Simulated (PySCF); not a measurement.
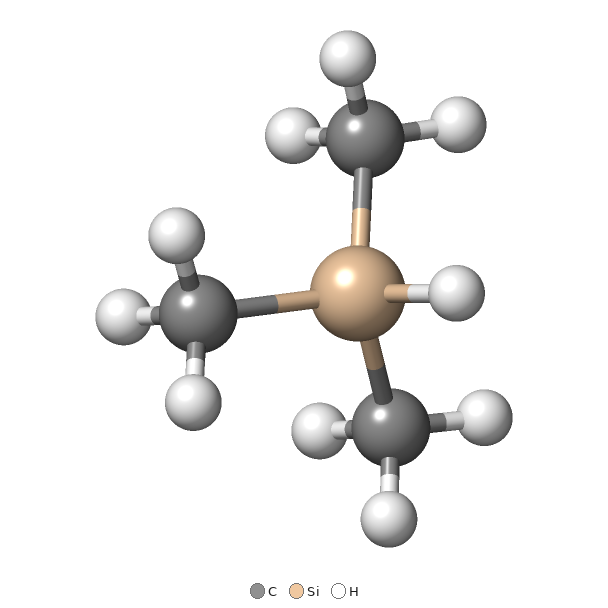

(Drawn from a calculation with PySCF.)

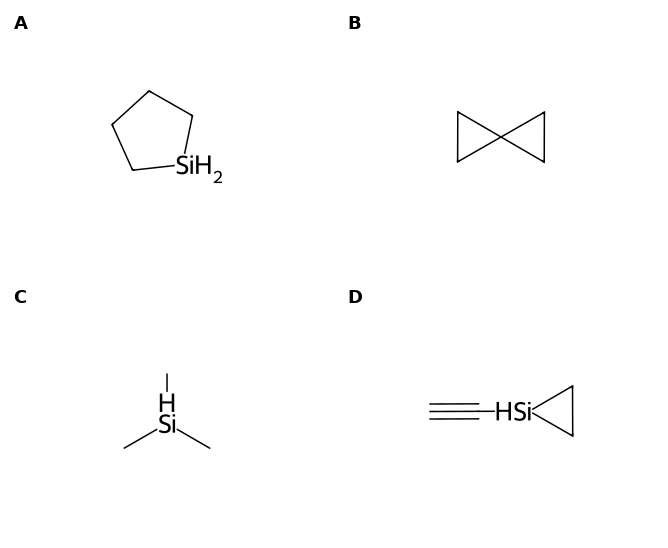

> Which structural formula matches the 3D model?

C, `C[SiH](C)C`.

Cost: 4 timed runs behind this (inputs of 11 to 15 atoms) needed 12 to 26 s of wall time each, on one thread of Arm Neoverse V1 or Arm Neoverse V2. The hosts were shared, so the times are rough.
